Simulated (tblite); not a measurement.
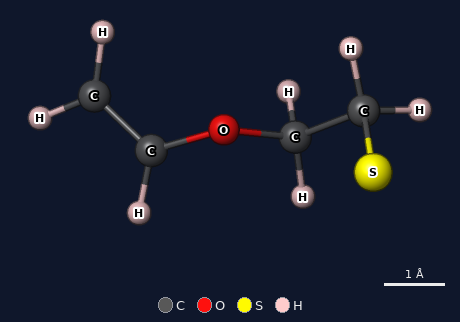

This is the input geometry for a relaxation of C4H7OS (multiplicity 2). A ball-and-stick model, seen at a tilt.

The calculation used tblite, GFN2-xTB geometry optimisation, gas phase.

```xyz
13

C     2.4714   -0.4988    0.2696
C     1.5261    0.2194   -0.3614
O     0.2801    0.4481    0.1975
C    -0.8697   -0.1395   -0.3987
C    -2.0616    0.2900    0.4182
S    -2.2756    2.0629    0.4139
H     3.4067   -0.6150   -0.2474
H     2.3027   -0.9373    1.2607
H     1.7617    0.6358   -1.3416
H    -0.7313   -1.2582   -0.2587
H    -0.9548    0.0499   -1.4865
H    -2.9708   -0.2335    0.0407
H    -1.8893   -0.0232    1.4759
```

### Where does the relaxation end?

The atom that moves furthest after the best rigid fit is S6 (1.54 Å). By element the largest moves are S 1.54 Å, O 1.47 Å, H 1.42 Å, C 0.53 Å. Near-neighbour distances that change, for instance: C4–H10 1.136 → 1.094 Å, C2–O3 1.385 → 1.354 Å, C4–C5 1.507 → 1.535 Å, C5–H13 1.116 → 1.091 Å. Among the angles between lasting bonds that change: C5–C4–H11 115.0° → 109.4°, C2–C1–H7 116.3° → 120.8°, C2–O3–C4 119.3° → 115.4°. Among other motions, groups turn about O3–C4 by about 100°, C2–O3 by about 95°. The energy falls by 11.2 kcal/mol in 118 geometry steps. Cost: 0.67 s on 1 thread of Arm Neoverse V1, with other jobs on the host.

History of the run:

| step | E − E(0), kcal/mol |
| --- | --- |
| 0 | 0.00 |
| 1 | -1.89 |
| 2 | -2.59 |
| 3 | -3.02 |
| 4 | -3.38 |
| 5 | -3.51 |
| 6 | -3.79 |
| 7 | -3.94 |
| 8 | -4.13 |
| 9 | -4.26 |
| 10 | -4.38 |
| 16 | -4.95 |
| 21 | -5.94 |
| 27 | -6.92 |
| 33 | -7.26 |
| 38 | -7.44 |
| 44 | -7.77 |
| 50 | -7.97 |
| 55 | -8.03 |
| 61 | -8.07 |
| 67 | -8.23 |
| 73 | -8.76 |
| 78 | -9.23 |
| 84 | -9.64 |
| 90 | -10.28 |
| 95 | -10.62 |
| 101 | -11.02 |
| 107 | -11.07 |
| 112 | -11.16 |
| 118 | -11.18 |

Final geometry:

```xyz
13

C     2.3257   -0.0298    0.4319
C     1.2239   -0.0540   -0.3121
O     0.2541   -0.9816   -0.1283
C    -1.0218   -0.6124   -0.5732
C    -1.6831    0.3613    0.4126
S    -0.7535    1.8953    0.5392
H     3.1050    0.6806    0.2357
H     2.4621   -0.7210    1.2435
H     1.0816    0.6262   -1.1468
H    -1.6094   -1.5332   -0.6282
H    -0.9727   -0.1485   -1.5682
H    -2.6886    0.6042    0.0701
H    -1.7279   -0.0865    1.4061
```

After the run, drawn alike:

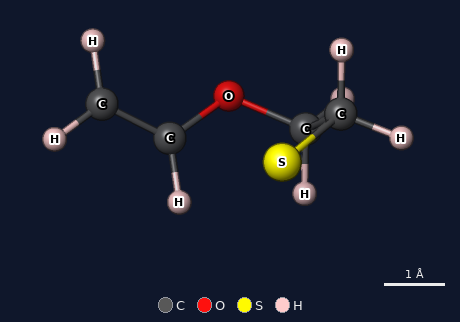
